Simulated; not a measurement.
## Bh⁺: atomic calculation

Bh⁺ (Z = 107, 106 electrons) in the configuration [Rn] 5f14 6d4 6f0.5 7s1.5 (6d3/2: 4, 6f5/2: 0.5). Computed at this level: Dirac Kohn-Sham, LDA (Slater exchange, VWN5 correlation), spin-unpolarised, spherical densities, point nucleus (the in-house radial solver).

## Summary

- outcome: converged
- total energy: −41864.4548 hartree
- kinetic energy: 57826.3830 hartree
- electron–nucleus energy: −114174.8438 hartree
- Hartree energy: 15105.4504 hartree
- exchange–correlation energy: −621.444463 hartree
- radius at density 0.001 e/bohr³: 4.23 bohr
- SCF iterations: 15
- hardware: 1 thread of Arm Neoverse N1, 77 GiB of memory available, shared host

## The input
```
Z 107
configuration [Rn] 5f14 6d4 7s1.5 6f0.5
relativity Dirac
functional lda,vwn5
spin unpolarised
j_filling energy
nucleus point
c 137.035999084
```

Energies in input and log are in hartree, lengths in bohr.

Launched within a batch (the task file carries these settings):
```bash
python <driver script> task.json out
```

## Output
```
1s1/2   1   2.0000       -6249.37486584
2s1/2   1   2.0000       -1242.38487848
2p1/2   1   2.0000       -1202.29881115
2p3/2   1   4.0000        -893.18663241
3s1/2   1   2.0000        -328.42722869
3p1/2   1   2.0000        -310.51405167
3p3/2   1   4.0000        -236.52751382
3d3/2   1   4.0000        -210.50667586
3d5/2   1   6.0000        -197.20169800
4s1/2   1   2.0000         -91.37300517
4p1/2   1   2.0000         -83.03114744
4p3/2   1   4.0000         -62.33808190
4d3/2   1   4.0000         -49.87631184
4d5/2   1   6.0000         -46.39333748
4f5/2   1   6.0000         -29.97747004
4f7/2   1   8.0000         -28.97317292
5s1/2   1   2.0000         -22.74230206
5p1/2   1   2.0000         -19.17382820
5p3/2   1   4.0000         -13.45201686
5d3/2   1   4.0000          -8.41207868
5d5/2   1   6.0000          -7.58795367
5f5/2   1   6.0000          -1.81496184
5f7/2   1   8.0000          -1.66462147
6s1/2   1   2.0000          -4.01596835
6p1/2   1   2.0000          -2.84890697
6p3/2   1   4.0000          -1.82170053
6d3/2   1   4.0000          -0.60664323
6d5/2   1   0.0000          -0.53733255
7s1/2   1   1.5000          -0.63546834
6f5/2   1   0.5000          -0.07592757
6f7/2   1   0.0000          -0.07584649
Etot -41864.45482530228
Ekin 57826.38301669985
Encl -114174.84380878933
Eh 15105.450430157725
Exc -621.4444633705316
err 1.3823108260486529e-08
it 15
```

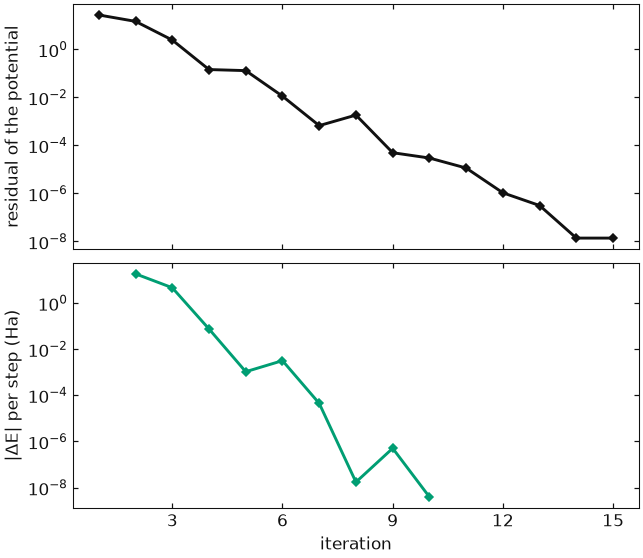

Fig. 1: Convergence: residual of the potential and change of the energy from step to step (the smallest changes aren't drawn) against the iteration. The residual comes down, with one marked jump up, by a factor of about 3, at step 8. It goes from 27 to 1.4×10⁻⁸ in 15 steps.

## Orbitals

```
orbital  occupation  energy (eV)  ⟨r⟩ (bohr)  outer maximum (bohr)
     1s           2    −170054.2     0.01063               0.00589
     2s           2     −33807.0     0.04376                0.0376
  2p1/2           2     −32716.2     0.03452                0.0254
  2p3/2           4     −24304.8     0.04707                0.0365
     3s           2      −8937.0      0.1154                 0.108
  3p1/2           2      −8449.5      0.1074                0.0987
  3p3/2           4      −6436.2      0.1298                 0.121
  3d3/2           4      −5728.2      0.1109                0.0914
  3d5/2           6      −5366.1      0.1171                0.0969
     4s           2      −2486.4      0.2481                 0.239
  4p1/2           2      −2259.4      0.2445                 0.234
  4p3/2           4      −1696.3      0.2862                 0.274
  4d3/2           4      −1357.2      0.2782                 0.260
  4d5/2           6      −1262.4      0.2896                 0.271
  4f5/2           6     −815.729      0.2697                 0.223
  4f7/2           8     −788.400      0.2750                 0.227
     5s           2     −618.850      0.4957                 0.479
  5p1/2           2     −521.746      0.5072                 0.486
  5p3/2           4     −366.048      0.5921                 0.564
  5d3/2           4     −228.904      0.6345                 0.588
  5d5/2           6     −206.479      0.6616                 0.611
     6s           2     −109.280       1.052                 0.975
  6p1/2           2      −77.523       1.145                  1.04
  6p3/2           4      −49.571       1.399                  1.25
  5f5/2           6      −49.388      0.8222                 0.681
  5f7/2           8      −45.297      0.8446                 0.695
     7s         1.5      −17.292       2.645                  2.34
  6d3/2           4      −16.508       1.957                  1.58
  6d5/2           0      −14.622       2.093                  1.68
  6f5/2         0.5       −2.066       9.664                  8.91
  6f7/2           0       −2.064       9.686                  8.92
```

## Slater integrals of the outer shells (hartree)

```
       integral   value
F0(6f5/2,6f5/2)  0.0931
F2(6f5/2,6f5/2)  0.0498
F4(6f5/2,6f5/2)  0.0328
F6(6f5/2,6f5/2)  0.0240
F0(6f5/2,6d3/2)  0.1196
F2(6f5/2,6d3/2)  0.0126
F4(6f5/2,6d3/2)  0.0038
G1(6f5/2,6d3/2)  0.0041
G3(6f5/2,6d3/2)  0.0024
G5(6f5/2,6d3/2)  0.0017
F0(6f5/2,7s1/2)  0.1191
G3(6f5/2,7s1/2)  0.0056
F0(6f5/2,5f7/2)  0.1200
F2(6f5/2,5f7/2)  0.0028
F4(6f5/2,5f7/2)  0.0004
F6(6f5/2,5f7/2)  0.0002
G0(6f5/2,5f7/2)  0.0002
G2(6f5/2,5f7/2)  0.0002
G4(6f5/2,5f7/2)  0.0001
G6(6f5/2,5f7/2)  0.0001
```

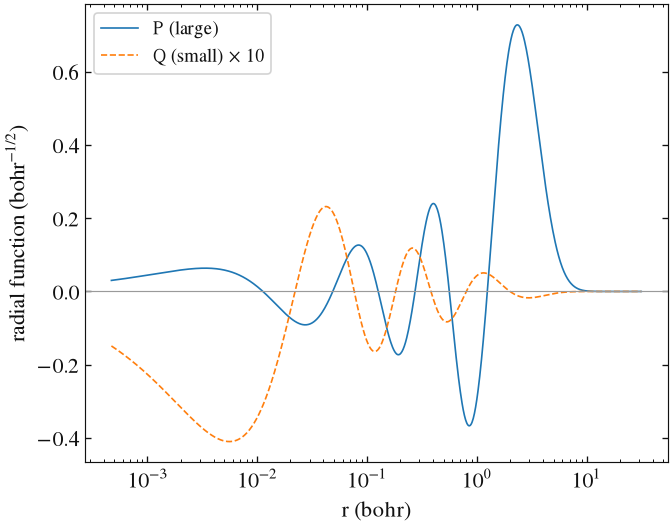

Fig. 2: The large and small radial components of the 7s1/2 spinor. The spinor has κ = −1: the large component has l = 0 and 6 radial nodes (r = 0.0113, 0.0487, 0.126, 0.274, 0.561 and 1.25 bohr), the small one has l = 1. The small component carries 0.0092 % of the norm; ⟨r⟩ = 2.64 bohr and the eigenvalue is −17.3 eV.

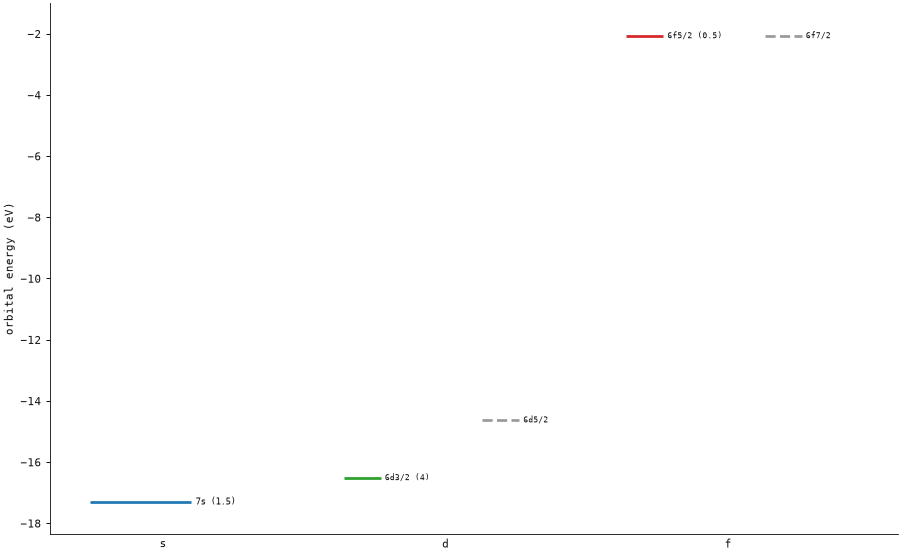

Fig. 3: The outer levels are drawn (occupations in brackets, the lower j at the left of each column, empty levels dashed). The highest occupied level is 6f5/2 at −2.07 eV. From the top down the occupied levels run 6f5/2 (−2.07 eV), 6d3/2 (−16.5 eV), 7s (−17.3 eV). The lowest empty level drawn is 6d5/2 at −14.6 eV, below the highest occupied one, so this filling isn't the aufbau one. Spin-orbit splittings: 6f 0.00221 eV, 6d 1.89 eV. The order isn't aufbau: the empty 6d5/2 level lies under the highest occupied one.

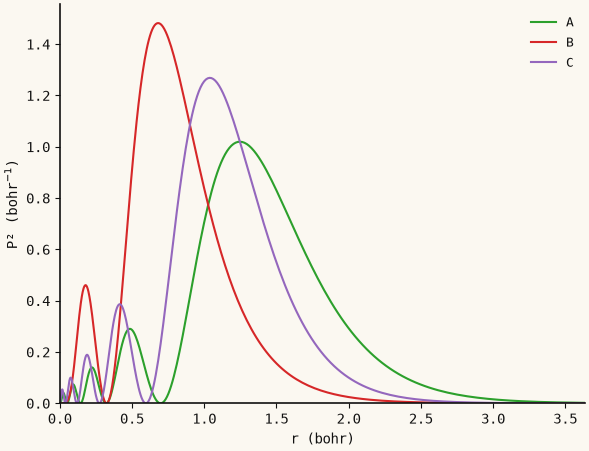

Fig. 4: The radial probability densities P² (large components) of 6p1/2, 5f5/2 and 6p3/2. A is 6p3/2; B is 5f5/2; C is 6p1/2. 5f5/2: outer maximum at 0.681 bohr, ⟨r⟩ = 0.822 bohr, 1 node, eigenvalue −49.4 eV; 6p1/2: outer maximum at 1.04 bohr, ⟨r⟩ = 1.15 bohr, 4 nodes, eigenvalue −77.5 eV; 6p3/2: outer maximum at 1.25 bohr, ⟨r⟩ = 1.40 bohr, 4 nodes, eigenvalue −49.6 eV. The innermost lobes are too small to be seen at this scale.

The run behind this needed 0.33 s on one thread of Arm Neoverse N1. The machine was shared, so the time is rough.
